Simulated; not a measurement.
**CH3ClCuSn (charge +1): density, localisation and related maps**

Input

```
basis:
  gaussian:
    orbitals: def2-TZVPD
crystal:
  periodic: [false, false, false]
  atoms:
    - {symbol: C, position_ang: [0.268654, -0.166994, 1.016325]}
    - {symbol: Cl, position_ang: [-1.510267, 0.649882, -2.801127]}
    - {symbol: Cu, position_ang: [-0.476433, 0.194073, -0.748273]}
    - {symbol: Sn, position_ang: [2.155960, 0.600449, 0.426417]}
    - {symbol: H, position_ang: [0.170767, -1.262143, 1.187733]}
    - {symbol: H, position_ang: [-0.343223, 0.407938, 1.746215]}
    - {symbol: H, position_ang: [-2.026149, -0.525846, -3.073771]}
total_charge: 1
hamiltonian:
  xc: pbe0
output:
  forces: true
  orbitals: {seedname: orbitals}
```

Command:

```sh
dft run input.yaml --threads 2 --pin off --max-ram 4350MiB --events-out events.jsonl --progress --plain --runs-dir runs
```

Geometry: BLYP-D3(BJ)/def2-SVP; core potentials replace the inner electrons of Sn.

All numbers below come from isolated molecule in a Gaussian basis; Kohn-Sham density functional theory, functional PBE0.

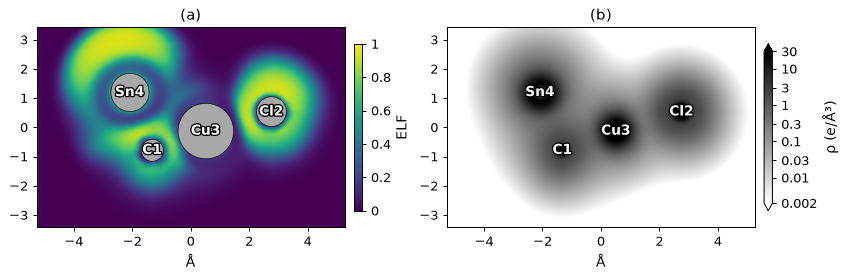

Figure 1. (a) ELF; (b) electron density on the plane of atoms Cu3, C1 and Sn4. Grey discs cover the atomic cores in the ELF map.

What do the fields say about this system?

Answer.
- Atoms in the plane: C, Cl, Cu and Sn.
- C–Cu (1.95 Å): ρ at the midpoint is about 0.73 e/Å³; the ELF peaks at about 0.80 in the valence shell of C, 0.7 Å from its nucleus, and is about 0.35 at the midpoint.
- C–Sn (2.12 Å): the density is about 0.73 e/Å³ at the midpoint; the ELF peaks at about 0.85 in the valence shell of C, 0.7 Å from its nucleus, and drops to about 0.20 between the two atoms.
- Cu–Cl (2.34 Å): ρ at the midpoint is about 0.44 e/Å³, with its minimum of 0.39 e/Å³ about 1.1 Å from Cu; the ELF peaks at about 0.90 in the valence shell of Cl, 0.8 Å from its nucleus, and is about 0.35 at the midpoint.

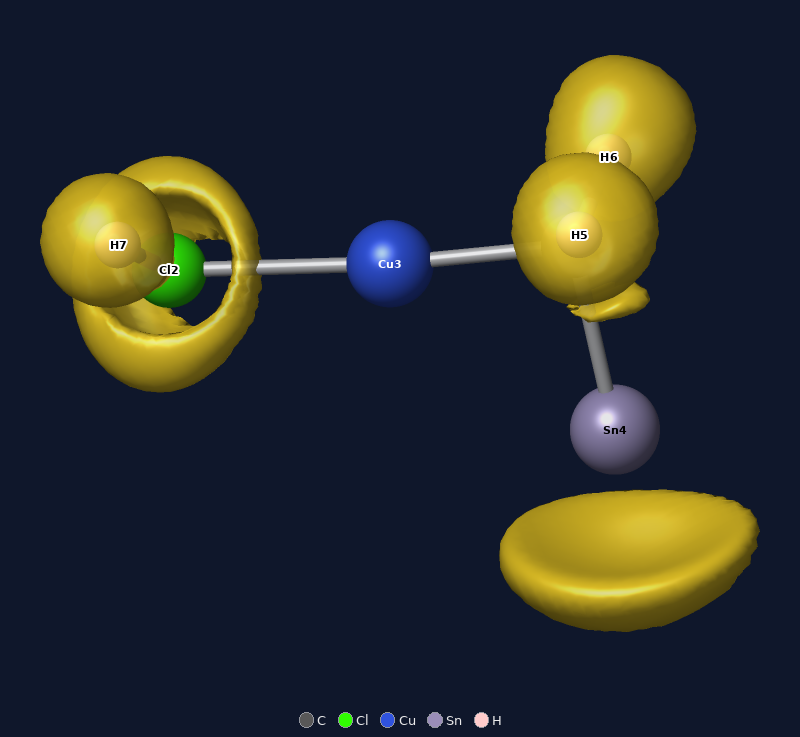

Figure 2. Isosurface of the electron localisation function at 0.85 (yellow), seen at a tilt. Only the valence region is drawn (cores and ρ < 0.01 e/Å³ removed).

Describe the localisation domains.

Answer. The surface consists of three regions around hydrogen nuclei, one lobe of the valence shell of C pointing towards Sn (polar bonds), one lobe on Sn, pointing away from the bonds (lone pairs) and one region wrapped around Cl (its valence shell).

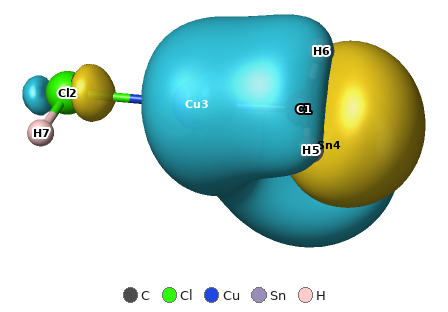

Figure 3. One frontier orbital at ±0.06 Å⁻³ᐟ² (yellow and cyan are the two phases), seen from one side.

Which orbital is it: HOMO or LUMO?

Answer. The HOMO, at −11.19 eV. It lies mainly on Sn4 (about 40 %), C1 (about 35 %) and Cu3 (about 15 %).

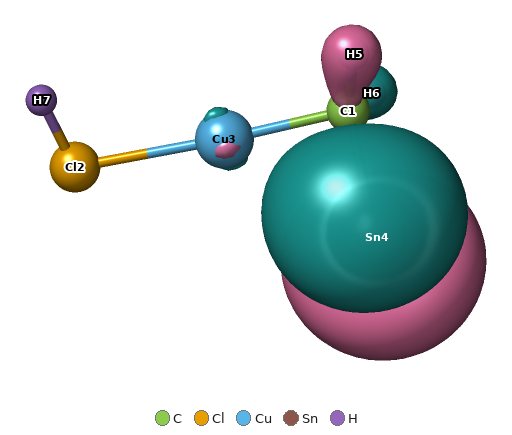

Figure 4. The LUMO at ±0.1 Å⁻³ᐟ² (teal and pink are the two phases), seen at a tilt.

Describe this orbital and give its energy.

Answer. Its weight (Hirshfeld) is mainly on Sn4 (about 90 %). Its energy is −7.33 eV.

The run behind this (7 atoms in its input) took 15 s of wall time on 2 threads of Intel Xeon Platinum 8259CL (Skylake/Cascade Lake). The host was shared, so the time is rough. The program was a development build.
